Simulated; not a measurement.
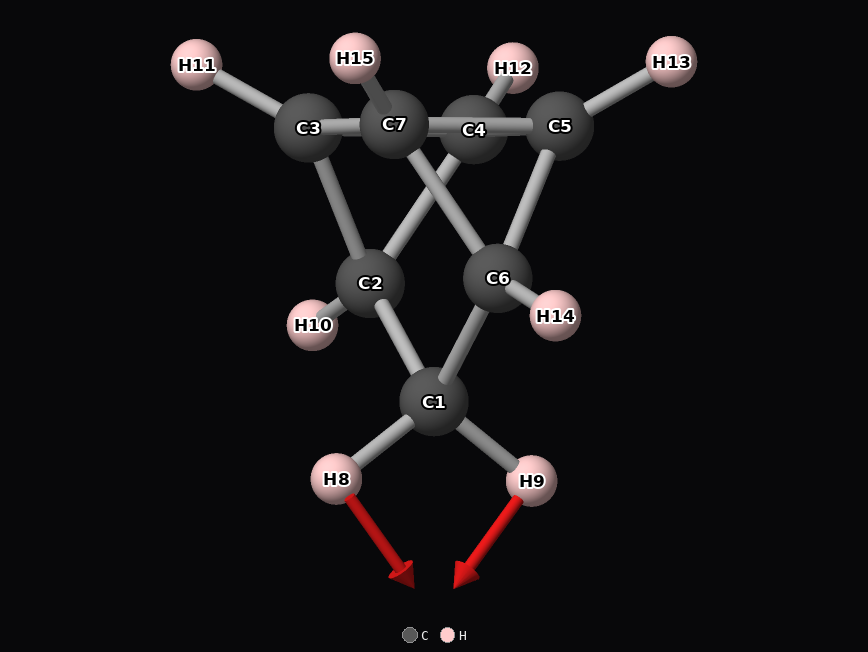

The arrows show one normal mode. Harmonic vibrations computed with RKS PBE0-D4/def2-TZVP at a stationary point of the same level.

### Describe the motion.

Mostly H–C–H bending.

### At what wavenumber does it lie?

1483 cm⁻¹; it is mode 31 of 39 counted from the lowest.

Run time: the PBE0-D4/def2-TZVP vibrational analysis behind this needed 3.8 min (wall time) on one NVIDIA H100 GPU, with 2 threads of AMD EPYC 7R13. Shared host and GPU; development build.
